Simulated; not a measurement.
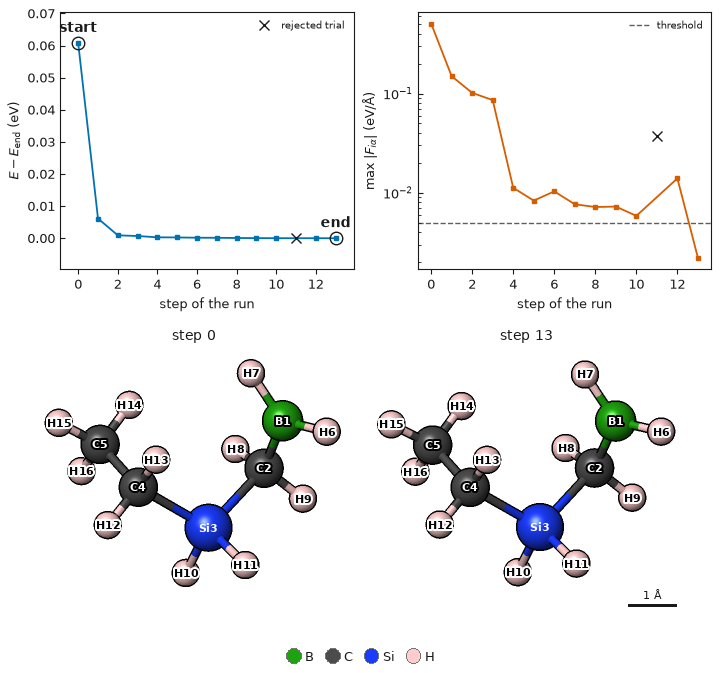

First and last geometry of a relaxation of C3H11BSi, with the history of the run. The picture is a ball-and-stick view, seen face on.

The start comes from PBE-D4/def2-SVP.

The calculation used an electronic-structure code, RKS PBE0-D4/def2-TZVP. (force threshold 0.005 eV/Å; at most 150 steps)

> Did the run converge, and what did it change?

It converged. The energy falls by 0.061 eV in 12 accepted moves (13 points after the start). The largest force component goes from 0.51 to 0.0022 eV/Å. The line search rejected the trial step at point 11 of the run, counted from 0. H6 moves most after the best rigid fit: 0.088 Å. Largest moves by element: H 0.088 Å, C 0.042 Å, B 0.023 Å, Si 0.021 Å. Among the contacts that change: C2–Si3 1.928 → 1.903 Å, Si3–C4 1.897 → 1.875 Å, B1–H6 1.220 → 1.199 Å, Si3–H10 1.509 → 1.491 Å.

```tsv
step	E − E(0), eV	largest force component, eV/Å	note
0	0.0000	0.5095	
1	-0.0547	0.1499	
2	-0.0599	0.1018	
3	-0.0601	0.0860	
4	-0.0605	0.0112	
5	-0.0605	0.0083	
6	-0.0606	0.0103	
7	-0.0607	0.0077	
8	-0.0607	0.0072	
9	-0.0608	0.0073	
10	-0.0608	0.0058	
11	-0.0607	0.0371	rejected
12	-0.0608	0.0140	
13	-0.0608	0.0022
```

The PBE0-D4/def2-TZVP relaxation behind this (16 atoms in its input) took 67 s on 4 threads of Arm Neoverse V1. The command was `dft run in.yaml --threads 4 --pin off --events-out ev --progress --plain --max-ram 10444MiB`. The host was shared with other jobs. The program was a development build.
